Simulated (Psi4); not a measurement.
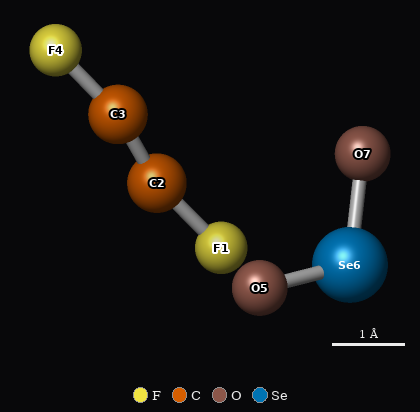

Figure 1. The structure as given in the input (ball-and-stick view, seen at a tilt; atoms are numbered from 1 in the order of the input).

## Interaction calculation, with input and output: C2F2O2Se (part 1 of 2)

System: C2F2O2Se.
Method: SCAN/3-21G, RKS (Psi4 1.11).

The geometry comes from this level: GFN2-xTB.

Log
```
Psi4 1.11 release

   => Loading Basis Set <=

    Name: 3-21G
    Role: ORBITAL
    Keyword: BASIS

         ---------------------------------------------------------
                                   SCF
                              RKS Reference
                        1 Threads,   1525 MiB Core
         ---------------------------------------------------------

  ==> Geometry <==

    Molecular point group: c1
    Full point group: C1

    Geometry (in Bohr), charge = 0, multiplicity = 1:

       Center              X                  Y                   Z               Mass
    ------------   -----------------  -----------------  -----------------  -----------------
         F           -0.065252243112     2.573315654081    -1.580000013495    18.998403162730
         C            1.219478063280     0.537400315558    -2.051978010590    12.000000000000
         C            1.853632356462    -1.638052400069    -2.052148085941    12.000000000000
         F            3.090458105574    -3.657394840472    -2.500617890035    18.998403162730

  Running in c1 symmetry.

  Rotational constants: A =      0.28443  B =      0.08454  C =      0.06520 [cm^-1]
  Rotational constants: A =   8526.91614  B =   2534.40140  C =   1954.75560 [MHz]
  Nuclear repulsion =   95.111694953763319

  Charge       = 0
  Multiplicity = 1
  Electrons    = 30
  Nalpha       = 15
  Nbeta        = 15

  ==> Algorithm <==

  SCF Algorithm Type is DF.
  DIIS enabled.
  MOM disabled.
  Fractional occupation disabled.
  Guess Type is SAD.
  Energy threshold   = 1.00e-06
  Density threshold  = 1.00e-06
  Integral threshold = 1.00e-12

  ==> Primary Basis <==

  Basis Set: 3-21G
    Blend: 3-21G
    Number of shells: 20
    Number of basis functions: 36
    Number of Cartesian functions: 36
    Spherical Harmonics?: false
    Max angular momentum: 1

  ==> DFT Potential <==

   => LibXC <=

    Version 7.1.2

   => Composite Functional: SCAN <=

    Deriv               =              1
    GGA                 =           TRUE
    Meta                =           TRUE

    Exchange Hybrid     =          FALSE
    MP2 Hybrid          =          FALSE

   => Exchange Functionals <=

    1.0000   XC_MGGA_X_SCAN

   => Correlation Functionals <=

    1.0000   XC_MGGA_C_SCAN

   => LibXC Density Thresholds  <==

    XC_MGGA_C_SCAN:  1.00E-15
    XC_MGGA_X_SCAN:  1.00E-15

   => Molecular Quadrature <=

    Radial Scheme          =       TREUTLER
    Pruning Scheme         =           NONE
    Nuclear Scheme         =       TREUTLER

    Blocking Scheme        =         OCTREE
    BS radius alpha        =              1
    Pruning alpha          =              1
    Radial Points          =             75
    Spherical Points       =            302
    Total Points           =          84950
    Total Blocks           =            702
    Max Points             =            255
    Max Functions          =             34
    Weights Tolerance      =       1.00E-15

   => Loading Basis Set <=

    Name: DEF2-UNIVERSAL-JKFIT
    Role: JKFIT
    Keyword: DF_BASIS_SCF

  ==> Integral Setup <==

  DFHelper Memory: AOs need 0.005 GiB; user supplied 0.942 GiB.
  SCF_SUBTYPE=INCORE selected. In-core MEM_DF algorithm will be used.
  Using in-core AOs.

  ==> MemDFJK: Density-Fitted J/K Matrices <==

    J tasked:                   Yes
    K tasked:                    No
    wK tasked:                   No
    Memory [MiB]:               964
    Algorithm:                 Core
    Schwarz Cutoff:           1E-12
    Mask sparsity (%):       5.4012
    Fitting Condition:        1E-10

   => Auxiliary Basis Set <=

  Basis Set: DEF2-UNIVERSAL-JKFIT
    Blend: DEF2-UNIVERSAL-JKFIT
    Number of shells: 100
    Number of basis functions: 364
    Number of Cartesian functions: 364
    Spherical Harmonics?: false
    Max angular momentum: 4

  Cached 100.0% of DFT collocation blocks in 0.175 [GiB].

  Minimum eigenvalue in the overlap matrix is 4.4374640876E-03.
  Reciprocal condition number of the overlap matrix is 1.3689132770E-03.
    Using symmetric orthogonalization.

  ==> Pre-Iterations <==

  SCF Guess: Superposition of Atomic Densities via on-the-fly atomic UHF (no occupation information).

   -------------------------
    Irrep   Nso     Nmo
   -------------------------
     A         36      36
   -------------------------
    Total      36      36
   -------------------------

  ==> Iterations <==

                           Total Energy        Delta E     RMS |[F,P]|

   @DF-RKS iter SAD:  -273.99134476810008   -2.73991e+02   0.00000e+00
   @DF-RKS iter   1:  -274.10547190965536   -1.14127e-01   8.50990e-03 DIIS/ADIIS
   @DF-RKS iter   2:  -274.10839396934443   -2.92206e-03   8.72004e-03 DIIS/ADIIS
   @DF-RKS iter   3:  -274.14928020159527   -4.08862e-02   3.54118e-03 DIIS/ADIIS
   @DF-RKS iter   4:  -274.15363771277470   -4.35751e-03   8.65397e-04 DIIS/ADIIS
   @DF-RKS iter   5:  -274.15401453615488   -3.76823e-04   4.31817e-04 DIIS/ADIIS
   @DF-RKS iter   6:  -274.15413762725279   -1.23091e-04   1.15388e-05 DIIS
   @DF-RKS iter   7:  -274.15413763792753   -1.06747e-08   1.13857e-05 DIIS
   @DF-RKS iter   8:  -274.15413769468284   -5.67553e-08   5.74601e-07 DIIS
  Energy and wave function converged.

  ==> Post-Iterations <==

   Electrons on quadrature grid:
      Ntotal   =   30.0000017844 ; deviation = 1.784e-06

    Orbital Energies [Eh]
    ---------------------

    Doubly Occupied:

       1A    -24.469300     2A    -24.462032     3A    -10.096614
       4A    -10.094590     5A     -1.264497     6A     -1.247848
       7A     -0.771933     8A     -0.585301     9A     -0.555279
      10A     -0.474920    11A     -0.474455    12A     -0.443139
      13A     -0.441876    14A     -0.256150    15A     -0.251834

    Virtual:

      16A     -0.002997    17A      0.022564    18A      0.060499
      19A      0.221965    20A      0.549244    21A      0.666651
      22A      0.667075    23A      0.718974    24A      0.814905
      25A      0.822221    26A      0.914199    27A      1.009349
      28A      1.666643    29A      1.804318    30A      1.938575
      31A      1.942722    32A      1.944103    33A      1.996638
      34A      2.110624    35A      3.906073    36A      3.980146

    Final Occupation by Irrep:
              A
    DOCC [    15 ]
    NA   [    15 ]
    NB   [    15 ]

  @DF-RKS Final Energy:  -274.15413769468284

   => Energetics <=

    Nuclear Repulsion Energy =             95.1116949537633189
    One-Electron Energy =                -566.3635469746521949
    Two-Electron Energy =                 228.5762602919111544
    DFT Exchange-Correlation Energy =     -31.4785459657051234
    Empirical Dispersion Energy =           0.0000000000000000
    VV10 Nonlocal Energy =                  0.0000000000000000
    Total Energy =                       -274.1541376946828450

Computation Completed

Properties will be evaluated at   0.000000,   0.000000,   0.000000 [a0]

Properties computed using the SCF density matrix

 Multipole Moments:

 ------------------------------------------------------------------------------------
     Multipole            Electronic (a.u.)      Nuclear  (a.u.)        Total (a.u.)
 ------------------------------------------------------------------------------------

 L = 1.  Multiply by 2.5417464519 to convert [e a0] to [Debye]
 Dipole X            :        -45.6500328           45.6655153            0.0154825
 Dipole Y            :         16.3196214          -16.3606252           -0.0410038
 Dipole Z            :         61.3478784          -61.3503177           -0.0024393
 Magnitude           :                                                    0.0438972

 ------------------------------------------------------------------------------------

	total time  =          3 seconds =       0.05 minutes

    Psi4 run time: 0:00:02.80

    -----------------------------------------------------------------------
                               Psi4 1.11 release

    h
    h
    h

    -----------------------------------------------------------------------

    Memory:     1.5 GiB
    Threads:    1
                ecpint, einsums, f̶o̶r̶t̶e̶, gauxc, gcp, g̶d̶m̶a̶, geometric, g̶p̶u̶_̶d̶f̶c̶c̶,
                i̶n̶t̶e̶g̶r̶a̶t̶o̶r̶x̶x̶, i̶p̶i̶, libefp, m̶d̶i̶, m̶p̶2̶d̶, m̶r̶c̶c̶, ooo,
                o̶p̶e̶n̶f̶e̶r̶m̶i̶o̶n̶p̶s̶i̶4̶, pcmsolver, p̶s̶i̶4̶f̶o̶c̶k̶c̶i̶, p̶s̶i̶x̶a̶s̶,
                p̶y̶e̶i̶n̶s̶u̶m̶s̶, r̶e̶s̶p̶, s̶i̶m̶i̶n̶t̶, s̶n̶s̶m̶p̶2̶,
                v̶2̶r̶d̶m̶_̶c̶a̶s̶s̶c̶f̶

  ==> Geometry <==

    Molecular point group: c1
    Full point group: C1

    Geometry (in Bohr), charge = 0, multiplicity = 1:

       Center              X                  Y                   Z               Mass
    ------------   -----------------  -----------------  -----------------  -----------------
         O           -0.419160151888     1.375493852198     4.621419726113    15.994914619570
         SE          -2.984803517899     1.906015564659     3.235967017234    79.916521800000
         O           -4.002194269323    -0.628220553147     2.082667162867    15.994914619570

  Running in c1 symmetry.

  Rotational constants: A =      0.25628  B =      0.02551  C =      0.02411 [cm^-1]
  Rotational constants: A =   7683.20568  B =    764.70271  C =    722.90726 [MHz]
  Nuclear repulsion =  196.792883485781374

  Charge       = 0
  Multiplicity = 1
  Electrons    = 50
  Nalpha       = 25
  Nbeta        = 25

  ==> Primary Basis <==

  Basis Set: 3-21G
    Blend: 3-21G
    Number of shells: 20
    Number of basis functions: 41
    Number of Cartesian functions: 41
    Spherical Harmonics?: false
    Max angular momentum: 2

   => Molecular Quadrature <=

    Radial Scheme          =       TREUTLER
    Pruning Scheme         =           NONE
    Nuclear Scheme         =       TREUTLER

    Blocking Scheme        =         OCTREE
    BS radius alpha        =              1
    Pruning alpha          =              1
    Radial Points          =             75
    Spherical Points       =            302
    Total Points           =          63244
    Total Blocks           =            534
    Max Points             =            255
    Max Functions          =             40
    Weights Tolerance      =       1.00E-15

  ==> Integral Setup <==

  DFHelper Memory: AOs need 0.010 GiB; user supplied 0.978 GiB.
  SCF_SUBTYPE=INCORE selected. In-core MEM_DF algorithm will be used.
  Using in-core AOs.

  ==> MemDFJK: Density-Fitted J/K Matrices <==

    J tasked:                   Yes
    K tasked:                    No
    wK tasked:                   No
    Memory [MiB]:              1001
    Algorithm:                 Core
    Schwarz Cutoff:           1E-12
    Mask sparsity (%):       2.2606
    Fitting Condition:        1E-10

   => Auxiliary Basis Set <=

  Basis Set: DEF2-UNIVERSAL-JKFIT
    Blend: DEF2-UNIVERSAL-JKFIT
    Number of shells: 110
    Number of basis functions: 557
    Number of Cartesian functions: 557
    Spherical Harmonics?: false
    Max angular momentum: 5

  Cached 100.0% of DFT collocation blocks in 0.139 [GiB].

  Minimum eigenvalue in the overlap matrix is 6.5035979355E-03.
  Reciprocal condition number of the overlap matrix is 1.8208873556E-03.
    Using symmetric orthogonalization.

  ==> Pre-Iterations <==

  SCF Guess: Superposition of Atomic Densities via on-the-fly atomic UHF (no occupation information).

   -------------------------
    Irrep   Nso     Nmo
   -------------------------
     A         41      41
   -------------------------
    Total      41      41
   -------------------------

  ==> Iterations <==

                           Total Energy        Delta E     RMS |[F,P]|

   @DF-RKS iter SAD: -2537.67869522373394   -2.53768e+03   0.00000e+00
   @DF-RKS iter   1: -2539.68186491480901   -2.00317e+00   1.72938e-02 DIIS/ADIIS
   @DF-RKS iter   2: -2539.57570774408214    1.06157e-01   1.89629e-02 DIIS/ADIIS
   @DF-RKS iter   3: -2539.77548201853551   -1.99774e-01   7.94142e-03 DIIS/ADIIS
   @DF-RKS iter   4: -2539.82478514465856   -4.93031e-02   1.38922e-03 DIIS/ADIIS
   @DF-RKS iter   5: -2539.82495490806423   -1.69763e-04   1.47291e-03 DIIS/ADIIS
   @DF-RKS iter   6: -2539.82653293096291   -1.57802e-03   2.27486e-04 DIIS/ADIIS
   @DF-RKS iter   7: -2539.82657386246365   -4.09315e-05   5.77346e-06 DIIS
   @DF-RKS iter   8: -2539.82657388975622   -2.72926e-08   5.59213e-07 DIIS
  Energy and wave function converged.

  ==> Post-Iterations <==

   Electrons on quadrature grid:
      Ntotal   =   50.0000118476 ; deviation = 1.185e-05

    Final Occupation by Irrep:
              A
    DOCC [    25 ]
    NA   [    25 ]
    NB   [    25 ]

  @DF-RKS Final Energy: -2539.82657388975622

   => Energetics <=

    Nuclear Repulsion Energy =            196.7928834857813740
    One-Electron Energy =               -3926.2928591116515236
    Two-Electron Energy =                1294.0964388106633578
    DFT Exchange-Correlation Energy =    -104.4230370745492280
    Empirical Dispersion Energy =           0.0000000000000000
    VV10 Nonlocal Energy =                  0.0000000000000000
    Total Energy =                      -2539.8265738897562187

Computation Completed

Properties will be evaluated at   0.000000,   0.000000,   0.000000 [a0]

Properties computed using the SCF density matrix

 Multipole Moments:

 ------------------------------------------------------------------------------------
     Multipole            Electronic (a.u.)      Nuclear  (a.u.)        Total (a.u.)
 ------------------------------------------------------------------------------------

 L = 1.  Multiply by 2.5417464519 to convert [e a0] to [Debye]
 Dipole X            :        136.3212095         -136.8541550           -0.5329455
 Dipole Y            :        -69.7275859           70.7827156            1.0551297
 Dipole Z            :       -163.7354495          163.6555737           -0.0798758
 Magnitude           :                                                    1.1847825

 ------------------------------------------------------------------------------------

	total time  =          2 seconds =       0.03 minutes

    Psi4 run time: 0:00:02.04

    -----------------------------------------------------------------------
                               Psi4 1.11 release

    h
    h
    h

    -----------------------------------------------------------------------

    Memory:     1.5 GiB
    Threads:    1
                ecpint, einsums, f̶o̶r̶t̶e̶, gauxc, gcp, g̶d̶m̶a̶, geometric, g̶p̶u̶_̶d̶f̶c̶c̶,
                i̶n̶t̶e̶g̶r̶a̶t̶o̶r̶x̶x̶, i̶p̶i̶, libefp, m̶d̶i̶, m̶p̶2̶d̶, m̶r̶c̶c̶, ooo,
                o̶p̶e̶n̶f̶e̶r̶m̶i̶o̶n̶p̶s̶i̶4̶, pcmsolver, p̶s̶i̶4̶f̶o̶c̶k̶c̶i̶, p̶s̶i̶x̶a̶s̶,
                p̶y̶e̶i̶n̶s̶u̶m̶s̶, r̶e̶s̶p̶, s̶i̶m̶i̶n̶t̶, s̶n̶s̶m̶p̶2̶,
                v̶2̶r̶d̶m̶_̶c̶a̶s̶s̶c̶f̶

  ==> Geometry <==

    Molecular point group: c1
    Full point group: C1

    Geometry (in Bohr), charge = 0, multiplicity = 1:

       Center              X                  Y                   Z               Mass
    ------------   -----------------  -----------------  -----------------  -----------------
         F           -0.065252243112     2.573315654081    -1.580000013495    18.998403162730
         C            1.219478063280     0.537400315558    -2.051978010590    12.000000000000
         C            1.853632356462    -1.638052400069    -2.052148085941    12.000000000000
         F            3.090458105574    -3.657394840472    -2.500617890035    18.998403162730
         O           -0.419160151888     1.375493852198     4.621419726113    15.994914619570
         SE          -2.984803517899     1.906015564659     3.235967017234    79.916521800000
         O           -4.002194269323    -0.628220553147     2.082667162867    15.994914619570

  Running in c1 symmetry.
```

Run time: the Psi4 run behind this (7 atoms in its input) took 26 s (wall time) on one thread of AMD EPYC 7R43 (Zen 3). The host was shared with other jobs, which can slow a run.
